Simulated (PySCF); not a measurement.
C$_{5}$H$_{11}$NO$_{2}$Si

```json
{"atom": "C", "x (Å)": "-1.6056", "y (Å)": "-1.2427", "z (Å)": "0.9227"}
{"atom": "O", "x (Å)": "-1.1952", "y (Å)": "-0.5035", "z (Å)": "-0.2045"}
{"atom": "C", "x (Å)": "0.1304", "y (Å)": "-0.3582", "z (Å)": "-0.4889"}
{"atom": "C", "x (Å)": "0.4263", "y (Å)": "0.2669", "z (Å)": "-1.6322"}
{"atom": "Si", "x (Å)": "-0.9561", "y (Å)": "0.8446", "z (Å)": "-2.7555"}
{"atom": "C", "x (Å)": "1.1622", "y (Å)": "-0.8093", "z (Å)": "0.5080"}
{"atom": "C", "x (Å)": "1.2328", "y (Å)": "0.1642", "z (Å)": "1.6879"}
{"atom": "N", "x (Å)": "1.4104", "y (Å)": "1.4471", "z (Å)": "1.3095"}
{"atom": "O", "x (Å)": "1.1547", "y (Å)": "-0.1828", "z (Å)": "2.8438"}
{"atom": "H", "x (Å)": "-2.6873", "y (Å)": "-1.1247", "z (Å)": "0.9675"}
{"atom": "H", "x (Å)": "-1.3679", "y (Å)": "-2.3059", "z (Å)": "0.8128"}
{"atom": "H", "x (Å)": "-1.1646", "y (Å)": "-0.8660", "z (Å)": "1.8487"}
{"atom": "H", "x (Å)": "1.4644", "y (Å)": "0.4109", "z (Å)": "-1.8873"}
{"atom": "H", "x (Å)": "-1.8087", "y (Å)": "1.8001", "z (Å)": "-2.0431"}
{"atom": "H", "x (Å)": "-1.7541", "y (Å)": "-0.2910", "z (Å)": "-3.2182"}
{"atom": "H", "x (Å)": "-0.3326", "y (Å)": "1.5151", "z (Å)": "-3.9023"}
{"atom": "H", "x (Å)": "2.1402", "y (Å)": "-0.8248", "z (Å)": "0.0251"}
{"atom": "H", "x (Å)": "0.9520", "y (Å)": "-1.8055", "z (Å)": "0.8986"}
{"atom": "H", "x (Å)": "1.3651", "y (Å)": "1.7093", "z (Å)": "0.3392"}
{"atom": "H", "x (Å)": "1.4284", "y (Å)": "2.1669", "z (Å)": "2.0125"}
```

Geometry: GFN2-xTB.

Level of theory: PBE0/pcSseg-1, SCF density, gas phase, non-relativistic (PySCF).

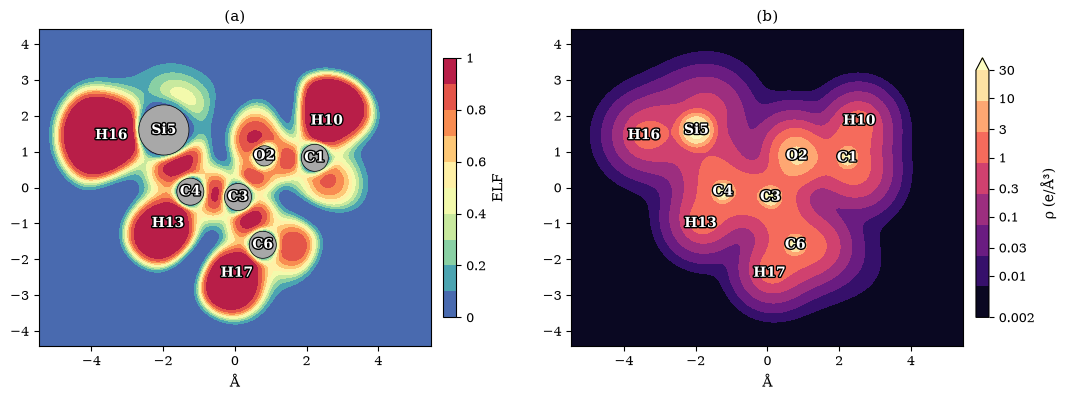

Figure 1. (a) electron localisation function; (b) electron density on the plane of atoms O2, C3 and C4. Grey discs cover the atomic cores in the ELF map.

Question: What does the map show?

Answer:
- The plane passes through C, O, Si and H nuclei.
- C–C (1.34 Å): ρ is about 2.3 e/Å³ halfway; the ELF peaks at about 0.95 between the atoms (a short, multiple covalent bond).
- C–Si (1.87 Å): the density is about 0.93 e/Å³ at the midpoint; the ELF peaks at about 0.95 between the atoms: localised, covalent bonding.
- C–O (1.36 Å): ρ is about 2.3 e/Å³ halfway, with its minimum of 1.9 e/Å³ about 0.5 Å from C; the ELF peaks at about 0.90 between the atoms, as expected for a polar covalent bond.
- C–C (1.50 Å): the density is about 1.7 e/Å³ at the midpoint; the ELF peaks at about 0.95 between the atoms: a shared electron pair.
- The ELF also peaks beside O2, away from the bonds: lone-pair regions.

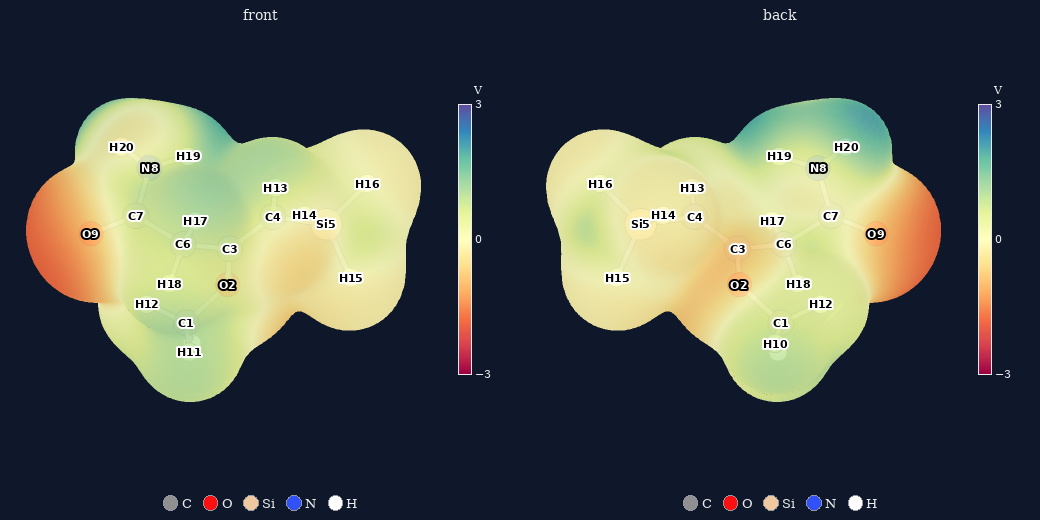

Figure 2. The electrostatic potential painted on the density surface at 0.002 e/bohr³, seen from the front and from behind; the colour scale runs from red (negative) to blue (positive).

Question: Which sites attract a positive test charge, and which a negative one?

Answer: A positive charge is drawn to the negative regions and a negative charge to the positive ones. The most negative region (about −1.8 V) lies over O9, the most positive (about +2.0 V) over H20. O9 is a likely acceptor of a hydrogen bond.

Question: How polar is the molecule by this calculation?

Answer: Its dipole moment is 0.94 D.

Timing: the PBE0/pcSseg-1 NMR shielding run behind this (20 atoms in its input) took 1.7 min (wall time) on one thread of Intel Xeon at 2.7 GHz, with a peak memory of 1 GiB. The host was shared with other jobs.
